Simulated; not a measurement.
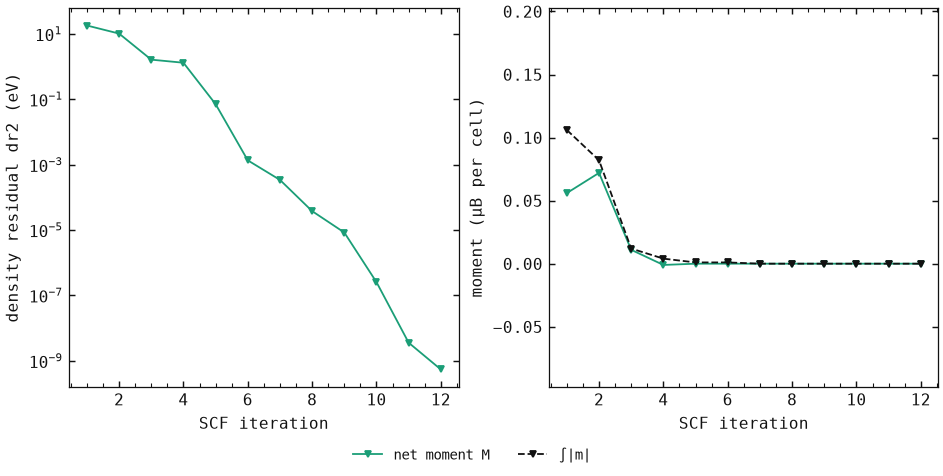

The plot shows the SCF iterations of a calculation: density residual dr2, magnetic moments. dr2 is the charge part; the magnetisation has a residual of its own.

CoBr3 (4 atoms in the cell), run with an electronic-structure code.

```
crystal:
  lattice:
    - [2.6722909, 0.0, 0.0]
    - [-1.33614545, 2.3142718, 0.0]
    - [0.0, 0.0, 2.54511471]
  atoms:
    - { symbol: Co, position: [0.0, 0.0, 0.0], spin: 2.44 }
    - { symbol: Br, position: [0.0, 0.0, 0.5], spin: 0.16 }
    - { symbol: Br, position: [0.3333333333, 0.6666666667, 0.0] }
    - { symbol: Br, position: [0.6666666667, 0.3333333333, 0.0] }
basis:
  ecutwfc: 420
kpoints:
  mp_grid: { grid: [12, 12, 10] }
hamiltonian:
  xc: pbe
scf:
  occupations: { method: gaussian, width: 0.1 }
  max_iter: 50
output:
  forces: true
  eigenvalues: true
  stress: true
magnetization:
  spin_polarized: true
```

Launched with:
```bash
dft run input.yaml --threads 1 --pin off --max-ram 2560MiB --backend cpu --events-out ev --progress --plain --runs-dir out
```

> Was self-consistency reached?

It converged, after 12 iterations. The residual falls at every step.

> What happens to the magnetisation?

The net moment goes from 0.06 to 0.00 μB per cell. ∫|m| ends at 0.0 μB, so the magnetism dies out.

> Is anything amiss with this input?

The input holds a fault (a lattice far too small). The SCF closed all the same, which doesn't make the results meaningful for the real system.

Cost: the run behind this (4 atoms in its input) took 18 s on one thread of Intel Xeon Platinum 8259CL (Skylake/Cascade Lake), with a peak memory of 0.43 GiB. The host was shared, so the time is rough. The program was a development build.
